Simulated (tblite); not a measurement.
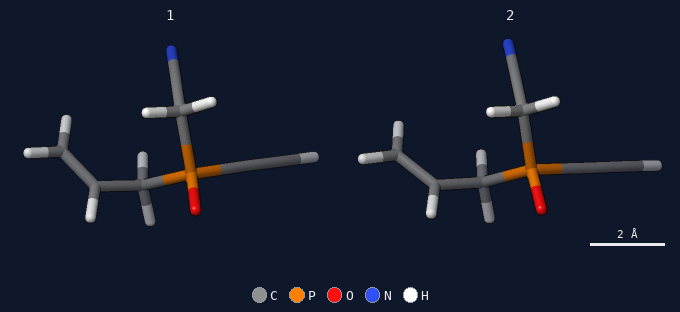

Two geometries of C$_{7}$H$_{8}$NOP, drawn at one scale. One is the start of a relaxation, the other its converged end. A stick model, seen at a tilt.

Level of theory: GFN2-xTB geometry optimisation, gas phase (tblite). 

> Which one is relaxed?

Structure 1 is the relaxed one. The largest move after the best rigid fit is that of an H atom, 0.35 Å. Largest moves by element: H 0.35 Å, N 0.26 Å, C 0.21 Å, O 0.20 Å, P 0.13 Å. Near-neighbour distances that change, for instance: C–P 1.779 → 1.854 Å, C–P 1.787 → 1.841 Å, C–P 1.805 → 1.775 Å, C–C 1.459 → 1.429 Å. Bond angles that change, for instance: C–P–O 103.0° → 115.4°, C–P–C 108.2° → 102.4°, C–P–C 109.7° → 105.6°. The energy falls by 35.6 kJ/mol in 76 geometry steps. Cost: 0.64 s on 1 thread of Arm Neoverse V1, on a shared host.
